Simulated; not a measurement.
# BiClO2: what the fields show

Input file:

```
crystal:
  lattice:
    - [4.862, 0.0, 0.0]
    - [0.0, 4.862, 0.0]
    - [0.0, 0.0, 4.862]
  atoms:
    - { symbol: Bi, position: [0.0, 0.0, 0.0] }
    - { symbol: Cl, position: [0.0, 0.0, 0.5] }
    - { symbol: O, position: [0.5, 0.0, 0.0] }
    - { symbol: O, position: [0.0, 0.5, 0.0] }
basis:
  ecutwfc: 420
kpoints:
  mp_grid: { grid: [10, 10, 10] }
hamiltonian:
  xc: pbe
scf:
  occupations: { method: gaussian, width: 0.1 }
output:
  forces: true
  stress: true
  eigenvalues: true
  write_density: true
  write_potential: true
  elf: true
  volumetric_format: npy
relax:
  adjacent_minimum: "off"
  f_tol: 0.01
  max_steps: 80
  cell: { stress_tol: 0.05 }
```

Launched as:

```sh
dft run input.yaml --threads 1 --pin off --max-ram 2048MiB --backend cpu --events-out ev --progress --plain --runs-dir out
```

Below, planes, directions and counts refer to the conventional cell (a = 4.16 Å, b = 4.16 Å, c = 5.37 Å, α = 90.00°, β = 90.00°, γ = 90.00°).

The fields are those of the relaxed geometry.

Space group P4/mmm; a structure generated by program, which may or may not match a known phase.

Computed with an electronic-structure code, DFT PBE, scalar-relativistic, plane waves, PAW.

Core electrons are frozen (PAW), and the valence fields are smoothed inside the atomic spheres.

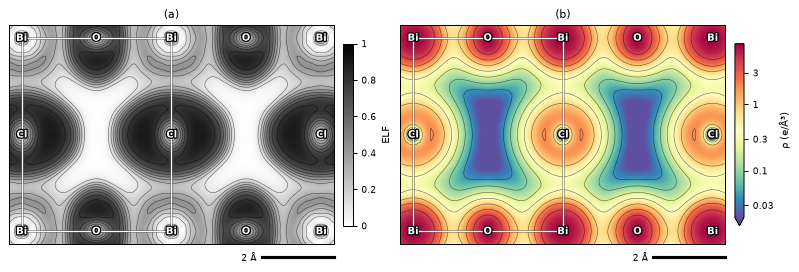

Figure 1. (a) electron localisation function; (b) valence electron density on the (010) plane of the conventional cell.

### Read the bonding off the picture.

- The section cuts through Bi, Cl and O sites.
- Bi–O (2.08 Å): the density is about 0.73 e/Å³ at the midpoint; the ELF peaks at about 0.70 in the valence shell of O, 0.5 Å from its nucleus, and drops to about 0.25 between the two atoms: no localised pair shows between them.
- Bi–Cl (2.69 Å): ρ at the midpoint is about 0.33 e/Å³; the ELF is about 0.30 at the midpoint (no shared electron pair shows on this line).
- Between the atoms the lowest density in this plane is 0.01 e/Å³.
- The ELF also peaks beside O and Cl, away from the bonds: lone-pair regions.

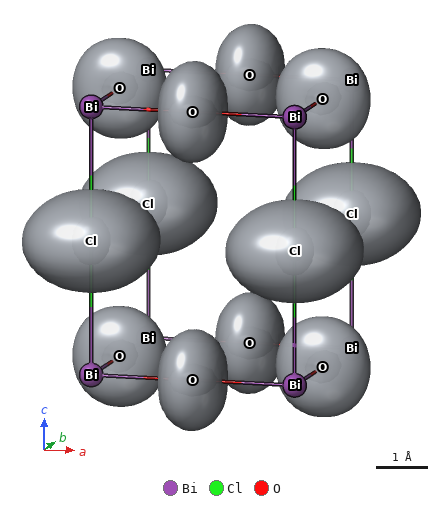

Figure 2. Isosurface of the electron localisation function at 0.7 (grey), seen slightly off an axis. Only the valence region is drawn (cores and ρ < 0.01 e/Å³ removed). Sticks mark near contacts.

### Where are the electrons localised?

The ELF exceeds this value in one region wrapped around Cl (its valence shell) and two regions wrapped around O (the valence shell of each), counted in one cell of 4 atoms. Regions shared between cells count once.

### Metal or insulator at this level of theory?

It is gapless in this calculation (a metal or semimetal).

Run time: the PBE cell relaxation behind this (4 atoms in its input) took 3.3 min on one thread of Arm Neoverse V1, with a peak memory of 0.56 GiB. The host was shared, so the time is rough. The program was a development build.
